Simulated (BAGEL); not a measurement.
# triplet BSiH3OF2 at 4 levels

Aim: a comparison of 4 runs (ROHF/6-31G*, UHF/6-31G*, ROHF/cc-pVDZ, UHF/cc-pVDZ) of triplet BSiH3OF2. 

The calculation is run with BAGEL 1.2.2.

4 further runs of the same task are left out: 2 that didn't finish, 2 set aside as unsound or not needed. Runs told in other sessions of the task aren't counted.

## 1. The system as given

The species is BSiH3OF2 (8 atoms), meant as a triplet with charge 0. As SMILES of the parent species, `FB(F)O[SiH3]`. Geometry: relaxed at PBE0-D4/def2-TZVP. That shape belongs to the parent species and isn't relaxed for this state.

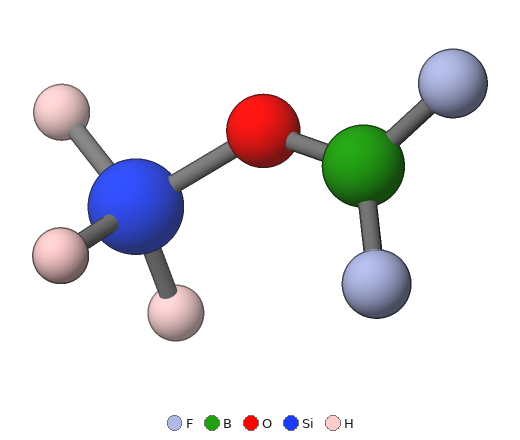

The structure, seen from a chosen angle (fluorine light blue, boron green, oxygen red, silicon blue, hydrogen pink).

## 2. The energy at ROHF/6-31G(d) (density fitting with qzvpp-jkfit, spherical functions) (run 1)

input.json

```json
{ "bagel" : [

{
  "title" : "molecule",
  "basis" : "6-31gs.json",
  "df_basis" : "qzvpp-jkfit",
  "angstrom" : true,
  "geometry" : [
    { "atom" : "F", "xyz" : [    1.644600,   -1.936200,    1.091800 ] },
    { "atom" : "B", "xyz" : [    0.585700,   -1.261700,    0.687700 ] },
    { "atom" : "F", "xyz" : [   -0.607700,   -1.793900,    0.922400 ] },
    { "atom" : "O", "xyz" : [    0.726600,   -0.084400,    0.064800 ] },
    { "atom" : "Si", "xyz" : [   -0.345100,    1.014900,   -0.568200 ] },
    { "atom" : "H", "xyz" : [   -1.234600,    1.517600,    0.506100 ] },
    { "atom" : "H", "xyz" : [    0.469500,    2.116500,   -1.124900 ] },
    { "atom" : "H", "xyz" : [   -1.146900,    0.370000,   -1.635500 ] }
  ]
},
{
  "title" : "rohf",
  "nopen" : 2
},
{
  "title" : "print",
  "file" : "orbitals.molden",
  "orbitals" : true
}

]}
```

The basis set 6-31G* is read from a file made from the Basis Set Exchange's data (not shown).

Launch:

```sh
$ BAGEL_NUM_THREADS=1 BAGEL input.json > input.out
```

The program printed:

```text
* using 1 threads per process

  ===============================================================
  ===============================================================

  *** Geometry ***

  { "atom" : "F", "xyz" : [      3.107844,     -3.658888,      2.063203 ] },
  { "atom" : "B", "xyz" : [      1.106813,     -2.384267,      1.299565 ] },
  { "atom" : "F", "xyz" : [     -1.148387,     -3.389980,      1.743083 ] },
[... 4 lines of this table left out ...]
  { "atom" : "H", "xyz" : [     -2.167327,      0.699199,     -3.090647 ] },

  Number of auxiliary basis functions:      488

  Since a DF basis is specified, we compute 2- and 3-index integrals:
    o Being stored without compression. Storage requirement is 0.025 GB

  Number of basis functions:       80
  Number of electrons      :       48

    * METHOD: MOLECULE                             0.36

  *** Open-shell HF ***

  === Nuclear Repulsion ===
   220.4289584887

      * DIIS with orbital gradients will be used.

  === ROHF iteration (6-31gs.json) ===
      0       -588.59213902          0.04882892           0.12
      1       -588.80133469          0.03828158           0.11
      2       -588.88773298          0.02675831           0.11
[... 38 lines of this table left out ...]
     41       -588.97804656          0.00000001           0.10
    * SCF iteration converged.

    * S^2 (ROHF) is 2.0000

    * Permanent dipole moment:
           (    0.614685,     0.103518,    -0.029723) a.u.

    * METHOD: ROHF                                 4.88

    * METHOD: PRINT                                0.02

  ===============================================================
```

Wall time 5.7 s (1 thread of AMD EPYC 9B14 (Zen 4), shared host).

## 3. A single-point energy at UHF/6-31G(d) (density fitting with qzvpp-jkfit, spherical functions) (run 2)

calc.json

```json
{ "bagel": [

{
  "title": "molecule",
  "basis": "6-31gs.json",
  "df_basis": "qzvpp-jkfit",
  "angstrom": "true",
  "geometry": [
    { "atom": "F", "xyz": [    1.644600,   -1.936200,    1.091800 ] },
    { "atom": "B", "xyz": [    0.585700,   -1.261700,    0.687700 ] },
    { "atom": "F", "xyz": [   -0.607700,   -1.793900,    0.922400 ] },
    { "atom": "O", "xyz": [    0.726600,   -0.084400,    0.064800 ] },
    { "atom": "Si", "xyz": [   -0.345100,    1.014900,   -0.568200 ] },
    { "atom": "H", "xyz": [   -1.234600,    1.517600,    0.506100 ] },
    { "atom": "H", "xyz": [    0.469500,    2.116500,   -1.124900 ] },
    { "atom": "H", "xyz": [   -1.146900,    0.370000,   -1.635500 ] }
  ]
},
{
  "title": "uhf",
  "nopen": 2
},
{
  "title": "print",
  "file": "orbitals.molden",
  "orbitals": "true"
}

]}
```

The basis set 6-31G* is read from a file made from the Basis Set Exchange's data (not shown).

Launch:

```sh
$ BAGEL_NUM_THREADS=1 BAGEL calc.json > calc.out
```

The program printed:

```text
* using 1 threads per process

  ===============================================================
  ===============================================================

  *** Geometry ***

  { "atom" : "F", "xyz" : [      3.107844,     -3.658888,      2.063203 ] },
  { "atom" : "B", "xyz" : [      1.106813,     -2.384267,      1.299565 ] },
  { "atom" : "F", "xyz" : [     -1.148387,     -3.389980,      1.743083 ] },
[... 4 lines of this table left out ...]
  { "atom" : "H", "xyz" : [     -2.167327,      0.699199,     -3.090647 ] },

  Number of auxiliary basis functions:      488

  Since a DF basis is specified, we compute 2- and 3-index integrals:
    o Being stored without compression. Storage requirement is 0.025 GB

  Number of basis functions:       80
  Number of electrons      :       48

    * METHOD: MOLECULE                             0.21

  *** Open-shell HF ***

  === Nuclear Repulsion ===
   220.4289584887

      * DIIS with orbital gradients will be used.

  === UHF iteration (6-31gs.json) ===
      0       -588.59213902          0.04882892           0.11
      1       -588.80985137          0.03792005           0.11
      2       -588.90120469          0.02608917           0.11
[... 52 lines of this table left out ...]
     55       -588.98645551          0.00000001           0.11
    * SCF iteration converged.

    * S^2 (UHF) is 2.0373

    * Permanent dipole moment:
           (    0.598959,     0.115949,    -0.034578) a.u.

    * METHOD: UHF                                  6.59

    * METHOD: PRINT                                0.02

  ===============================================================
```

Run time: 7.2 s. Hardware: 1 thread of AMD EPYC 9B14 (Zen 4), shared host.

## 4. The energy at ROHF/cc-pVDZ (density fitting with qzvpp-jkfit) (run 3)

calc.json

```json
{ "bagel": [

{
  "title": "molecule",
  "basis": "cc-pvdz.json",
  "df_basis": "qzvpp-jkfit",
  "angstrom": "true",
  "geometry": [
    { "atom": "F", "xyz": [       1.644600,      -1.936200,       1.091800 ] },
    { "atom": "B", "xyz": [       0.585700,      -1.261700,       0.687700 ] },
    { "atom": "F", "xyz": [      -0.607700,      -1.793900,       0.922400 ] },
    { "atom": "O", "xyz": [       0.726600,      -0.084400,       0.064800 ] },
    { "atom": "Si", "xyz": [      -0.345100,       1.014900,      -0.568200 ] },
    { "atom": "H", "xyz": [      -1.234600,       1.517600,       0.506100 ] },
    { "atom": "H", "xyz": [       0.469500,       2.116500,      -1.124900 ] },
    { "atom": "H", "xyz": [      -1.146900,       0.370000,      -1.635500 ] }
  ]
},

{ "title": "rohf", "nopen": 2 },

{ "title": "print", "file": "orbitals.molden", "orbitals": "true" }

]}
```

The basis set cc-pVDZ is read from a file made from the Basis Set Exchange's data (not shown).

Launch:

```sh
$ BAGEL_NUM_THREADS=1 BAGEL calc.json > calc.out
```

The program printed:

```text
* using 1 threads per process

  ===============================================================
  ===============================================================

  *** Geometry ***

  { "atom" : "F", "xyz" : [      3.107844,     -3.658888,      2.063203 ] },
  { "atom" : "B", "xyz" : [      1.106813,     -2.384267,      1.299565 ] },
  { "atom" : "F", "xyz" : [     -1.148387,     -3.389980,      1.743083 ] },
[... 4 lines of this table left out ...]
  { "atom" : "H", "xyz" : [     -2.167327,      0.699199,     -3.090647 ] },

  Number of auxiliary basis functions:      488

  Since a DF basis is specified, we compute 2- and 3-index integrals:
    o Being stored without compression. Storage requirement is 0.031 GB

  Number of basis functions:       89
  Number of electrons      :       48

    * METHOD: MOLECULE                             0.21

  *** Open-shell HF ***

  === Nuclear Repulsion ===
   220.4289584887

      * DIIS with orbital gradients will be used.

  === ROHF iteration (cc-pvdz.json) ===
      0       -588.65271637          0.03319465           0.13
      1       -588.84296264          0.02738394           0.13
      2       -588.92044365          0.01806653           0.13
[... 63 lines of this table left out ...]
     66       -589.00650972          0.00000001           0.13
    * SCF iteration converged.

    * S^2 (ROHF) is 2.0000

    * Permanent dipole moment:
           (    0.660213,    -0.091938,     0.076506) a.u.

    * METHOD: ROHF                                 8.40

    * METHOD: PRINT                                0.03

  ===============================================================
```

It took 9 s on 1 thread of AMD EPYC 9B14 (Zen 4), shared host.

## 5. The energy at UHF/cc-pVDZ (density fitting with qzvpp-jkfit) (run 4)

hf.json

```json
{ "bagel": [

{
  "title": "molecule",
  "basis": "cc-pvdz.json",
  "df_basis": "qzvpp-jkfit",
  "angstrom": true,
  "geometry": [
    { "atom": "F", "xyz": [    1.644600,   -1.936200,    1.091800 ] },
    { "atom": "B", "xyz": [    0.585700,   -1.261700,    0.687700 ] },
    { "atom": "F", "xyz": [   -0.607700,   -1.793900,    0.922400 ] },
    { "atom": "O", "xyz": [    0.726600,   -0.084400,    0.064800 ] },
    { "atom": "Si", "xyz": [   -0.345100,    1.014900,   -0.568200 ] },
    { "atom": "H", "xyz": [   -1.234600,    1.517600,    0.506100 ] },
    { "atom": "H", "xyz": [    0.469500,    2.116500,   -1.124900 ] },
    { "atom": "H", "xyz": [   -1.146900,    0.370000,   -1.635500 ] }
  ]
},
{ "title": "uhf", "charge": 0, "nopen": 2 },
{ "title": "print", "file": "orbitals.molden", "orbitals": true }

]}
```

The basis set cc-pVDZ is read from a file made from the Basis Set Exchange's data (not shown).

Launch:

```sh
$ BAGEL_NUM_THREADS=1 BAGEL hf.json > hf.out
```

The program printed:

```text
* using 1 threads per process

  ===============================================================
  ===============================================================

  *** Geometry ***

  { "atom" : "F", "xyz" : [      3.107844,     -3.658888,      2.063203 ] },
  { "atom" : "B", "xyz" : [      1.106813,     -2.384267,      1.299565 ] },
  { "atom" : "F", "xyz" : [     -1.148387,     -3.389980,      1.743083 ] },
[... 4 lines of this table left out ...]
  { "atom" : "H", "xyz" : [     -2.167327,      0.699199,     -3.090647 ] },

  Number of auxiliary basis functions:      488

  Since a DF basis is specified, we compute 2- and 3-index integrals:
    o Being stored without compression. Storage requirement is 0.031 GB

  Number of basis functions:       89
  Number of electrons      :       48

    * METHOD: MOLECULE                             0.21

  *** Open-shell HF ***

  === Nuclear Repulsion ===
   220.4289584887

      * DIIS with orbital gradients will be used.

  === UHF iteration (cc-pvdz.json) ===
      0       -588.65271637          0.03319465           0.13
      1       -588.85239531          0.02700693           0.12
      2       -588.93401829          0.01756058           0.12
[... 60 lines of this table left out ...]
     63       -589.01602532          0.00000001           0.12
    * SCF iteration converged.

    * S^2 (UHF) is 2.0411

    * Permanent dipole moment:
           (    0.650431,    -0.087132,     0.074733) a.u.

    * METHOD: UHF                                  7.78

    * METHOD: PRINT                                0.03

  ===============================================================
```

Run time: 8.4 s. Hardware: 1 thread of AMD EPYC 9B14 (Zen 4), shared host.

## 6. All runs side by side

| run | level | energy (Eh) | dipole moment (D) | ⟨S²⟩ | wall time |
| --- | --- | --- | --- | --- | --- |
| 1 | ROHF/6-31G* (density fitting with qzvpp-jkfit, spherical functions) | -588.978047 | 1.59 | 2.000 | 5.7 s |
| 2 | UHF/6-31G* (density fitting with qzvpp-jkfit, spherical functions) | -588.986456 | 1.55 | 2.037 | 7.2 s |
| 3 | ROHF/cc-pVDZ (density fitting with qzvpp-jkfit) | -589.006510 | 1.71 | 2.000 | 9 s |
| 4 | UHF/cc-pVDZ (density fitting with qzvpp-jkfit) | -589.016025 | 1.68 | 2.041 | 8.4 s |

## 7. What came out

| quantity | value |
| --- | --- |
| run 4: total energy | -589.01603 Eh |
| run 4: dipole moment | 1.68 D |
| run 4: ⟨S²⟩ | 2.041 |

The dipole moment (its size) runs from 1.55 D (UHF/6-31G*) to 1.71 D (ROHF/cc-pVDZ). The two ends differ in method and basis. All runs together took 30 s, the longest 9 s.
